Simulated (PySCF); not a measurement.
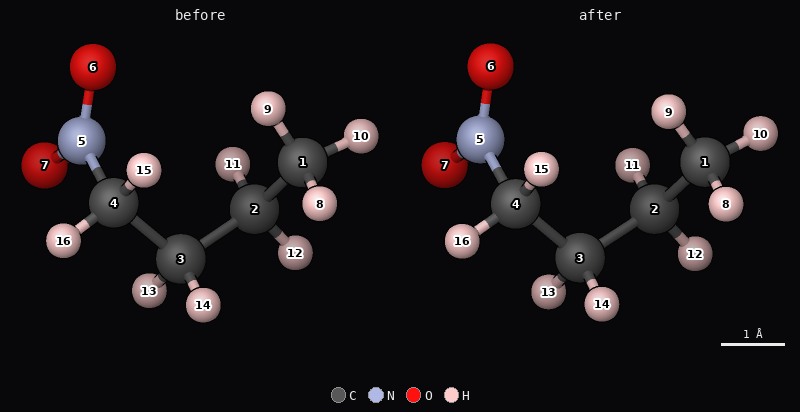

The structure of C$_{4}$H$_{9}$NO$_{2}$ before (left) and after (right) a relaxation, at one scale.

The picture is a ball-and-stick view, seen at a tilt.

The start comes from GFN2-xTB. Its atoms were then displaced at random by about 0.01 Å.

Level of theory: PySCF 2.14.0, density-fitted response routines, PBE0-D3(BJ)/def2-TZVP geometry optimisation, gas phase. 

Summarise the run.

The energy falls by 13.0 kJ/mol in 9 geometry steps. H8 moves most after the best rigid fit: 0.11 Å. By element the largest moves are H 0.11 Å, C 0.04 Å, O 0.04 Å, N 0.03 Å. Near-neighbour distances that change, for instance: C3–C4 1.568 → 1.516 Å, C4–N5 1.448 → 1.496 Å, C4–H16 1.064 → 1.090 Å, C1–C2 1.494 → 1.520 Å. Bond angles that change, for instance: C3–C4–H15 108.5° → 113.2°, N5–C4–H16 109.6° → 105.5°, N5–C4–H15 108.7° → 106.0°.

The PBE0-D3(BJ)/def2-TZVP geometry optimisation behind this (16 atoms in its input) took 5.7 min of wall time on one thread of Arm Neoverse V1, with a peak memory of 1.5 GiB. The host was shared with other jobs.
